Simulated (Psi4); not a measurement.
**C4H2N (3-cyano propargyl radical): UHF/STO-3G**

What is the vertical ionisation energy of C4H2N (3-cyano propargyl radical) at UHF/STO-3G? 

The calculation is run with Psi4 1.11.

1 further run of the same task is left out (set aside as unsound or not needed). Runs told in other sessions of the task aren't counted.

### Step 1. Starting point

C4H2N has 7 atoms, charge 0, and is taken as a doublet. SMILES: `[CH2]C#CC#N`. The coordinates come from a PBE0-D4/def2-TZVP relaxation.

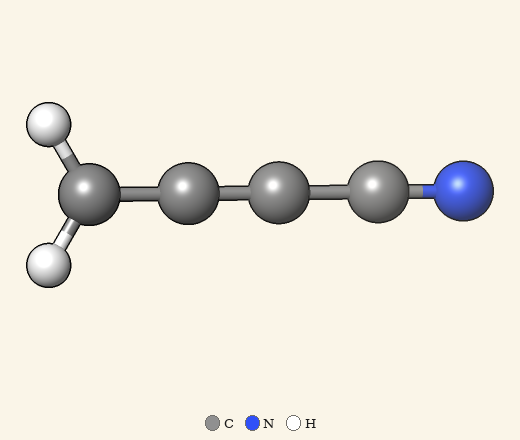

Viewed from a chosen angle; carbon grey, nitrogen blue, hydrogen white.

### Step 2. A single-point energy at UHF/STO-3G

The input, c4h2n_ase.py:

```python
import numpy as np
from ase.calculators.psi4 import Psi4
from ase import Atoms

mol = Atoms(['C', 'C', 'C', 'C', 'N', 'H', 'H'], positions=[
    [-0.701580, 1.011680, 1.160530],
    [-0.142800, 0.206020, 0.236250],
    [0.367910, -0.530380, -0.608550],
    [0.928280, -1.338610, -1.535550],
    [1.409810, -2.033040, -2.332040],
    [-1.626620, 0.732290, 1.650610],
    [-0.235000, 1.952040, 1.428770],
])
calc = Psi4(atoms=mol, method='hf', basis='STO-3G', memory='2200MB', num_threads=1, charge=0, multiplicity=2, label='c4h2n', reference='uhf')
calc.psi4.set_options({'puream': True, 'e_convergence': 1e-09, 'd_convergence': 1e-08, 'scf_type': 'pk', 'maxiter': 100})
mol.calc = calc

print(f'energy: {mol.get_potential_energy():.6f} eV')
```

Command:

```
$ python c4h2n_ase.py
```

c4h2n.dat:

```text
[...]
  Running in c1 symmetry.
[...]
  Nuclear repulsion =  115.365742552102574
[...]
  Multiplicity = 2
[...]
  Nalpha       = 17
  Nbeta        = 16
[...]
    Number of basis functions: 27
[...]
   @UHF iter   1:  -204.21908689818554   -2.80333e+00   1.58257e-02 ADIIS/DIIS
[...]
   @UHF iter  21:  -204.39758059627340   -9.43601e-12   8.88928e-09 DIIS
[...]
   @S^2 Observed:                1.672052340E+00
[...]
    Orbital Energies [Eh]
    ---------------------
    Alpha Occupied:
       1A    -15.393703     2A    -11.080133     3A    -11.079682
       4A    -11.079341     5A    -11.038944     6A     -1.219450
       7A     -1.046961     8A     -0.973435     9A     -0.775366
      10A     -0.619671    11A     -0.593970    12A     -0.532593
      13A     -0.523330    14A     -0.515309    15A     -0.453840
      16A     -0.383043    17A     -0.344842
    Alpha Virtual:
      18A      0.264176    19A      0.306778    20A      0.484246
      21A      0.522752    22A      0.553380    23A      0.641073
      24A      0.795400    25A      0.808584    26A      1.205890
[...]
  @UHF Final Energy:  -204.39758059627340
   => Energetics <=
    Nuclear Repulsion Energy =            115.3657425521025743
    One-Electron Energy =                -504.9310781237186347
    Two-Electron Energy =                 185.1677549753426604
    Total Energy =                       -204.3975805962734000
  UHF NO Occupations:
  HONO-2 :   15  A 1.8396583
  HONO-1 :   16  A 1.7949097
  HONO-0 :   17  A 1.0000000
  LUNO+0 :   18  A 0.2050903
  LUNO+1 :   19  A 0.1603417
[...]
 Multipole Moments:
 ------------------------------------------------------------------------------------
     Multipole            Electronic (a.u.)      Nuclear  (a.u.)        Total (a.u.)
 ------------------------------------------------------------------------------------
 L = 1.  Multiply by 2.5417464519 to convert [e a0] to [Debye]
 Dipole X            :          1.9168283           -2.4302708           -0.5134426
 Dipole Y            :         -2.7638774            3.5042977            0.7404203
 Dipole Z            :         -3.1707013            4.0200021            0.8493008
 Magnitude           :                                                    1.2382073
[...]
```

On the terminal:

```text
energy: -5561.941468 eV
```

It took 2 s on 1 thread of Intel Xeon Platinum 8488C (Sapphire Rapids), shared host; peak memory 0.19 GiB.

### Step 3. The singlet cation, same level

The input, run.py:

```python
import psi4

psi4.set_memory(2200000000)
psi4.set_num_threads(1)
psi4.set_output_file('output.dat', False)

molecule = psi4.geometry("""
1 1
C     -0.701580     1.011680     1.160530
C     -0.142800     0.206020     0.236250
C      0.367910    -0.530380    -0.608550
C      0.928280    -1.338610    -1.535550
N      1.409810    -2.033040    -2.332040
H     -1.626620     0.732290     1.650610
H     -0.235000     1.952040     1.428770
symmetry c1
""")

psi4.set_options({
    'puream': True,
    'e_convergence': 1e-09,
    'd_convergence': 1e-08,
    'scf_type': 'pk',
})

e_tot, wfn = psi4.energy("scf/STO-3G", molecule=molecule, return_wfn=True)
print('E =', round(e_tot, 9))
```

Command:

```
$ python run.py
```

output.dat:

```text
[...]
  Running in c1 symmetry.
[...]
  Nuclear repulsion =  115.365742552102574
[...]
  Multiplicity = 1
[...]
  Nalpha       = 16
  Nbeta        = 16
[...]
    Number of basis functions: 27
[...]
   @RHF iter   1:  -203.92124865683246   -2.50549e+00   1.85768e-02 ADIIS/DIIS
[...]
   @RHF iter  14:  -204.09959749033578   -2.89901e-12   8.41356e-09 DIIS
[...]
    Orbital Energies [Eh]
    ---------------------
    Doubly Occupied:
       1A    -15.688751     2A    -11.477401     3A    -11.442450
       4A    -11.379924     5A    -11.357573     6A     -1.431476
       7A     -1.341391     8A     -1.231520     9A     -1.080816
      10A     -0.936366    11A     -0.904256    12A     -0.746871
      13A     -0.743165    14A     -0.732934    15A     -0.640269
      16A     -0.610452
[...]
  @RHF Final Energy:  -204.09959749033578
   => Energetics <=
    Nuclear Repulsion Energy =            115.3657425521025743
    One-Electron Energy =                -495.4394510397530098
    Two-Electron Energy =                 175.9741109973146536
    Total Energy =                       -204.0995974903357819
[...]
 Multipole Moments:
 ------------------------------------------------------------------------------------
     Multipole            Electronic (a.u.)      Nuclear  (a.u.)        Total (a.u.)
 ------------------------------------------------------------------------------------
 L = 1.  Multiply by 2.5417464519 to convert [e a0] to [Debye]
 Dipole X            :          1.1912604           -2.4302708           -1.2390104
 Dipole Y            :         -1.7176397            3.5042977            1.7866580
 Dipole Z            :         -1.9705313            4.0200021            2.0494708
 Magnitude           :                                                    2.9879130
[...]
```

Standard output:

```text
E = -204.09959749
```

Run time: 2.5 s. Hardware: 1 thread of Intel Xeon Platinum 8488C (Sapphire Rapids), shared host; peak memory 0.18 GiB.

### Step 4. Outcome

Level: UHF/STO-3G.

| quantity | value |
| --- | --- |
| doublet C4H2N: total energy | -204.39758 Eh |
| doublet C4H2N: dipole moment | 3.15 D |
| doublet C4H2N: HOMO energy (highest over α and β) | -9.38 eV |
| doublet C4H2N: LUMO energy (lowest over α and β) | 5.51 eV |
| doublet C4H2N: ⟨S²⟩ | 1.672 |
| singlet cation: total energy | -204.09960 Eh |
| singlet cation: HOMO energy | -16.61 eV |
| singlet cation: LUMO energy | -5.90 eV |
| singlet cation: HOMO–LUMO gap | 10.71 eV |
| vertical ionisation energy (to the singlet cation) | 8.109 eV |

**Reading.** Removing an electron at fixed nuclei costs 8.11 eV (782 kJ/mol). In a minimal basis such a difference can be off by several eV, whatever the method. ⟨S²⟩ (doublet C4H2N) is 1.67 where a pure doublet has 0.75: the reference is spin-contaminated.
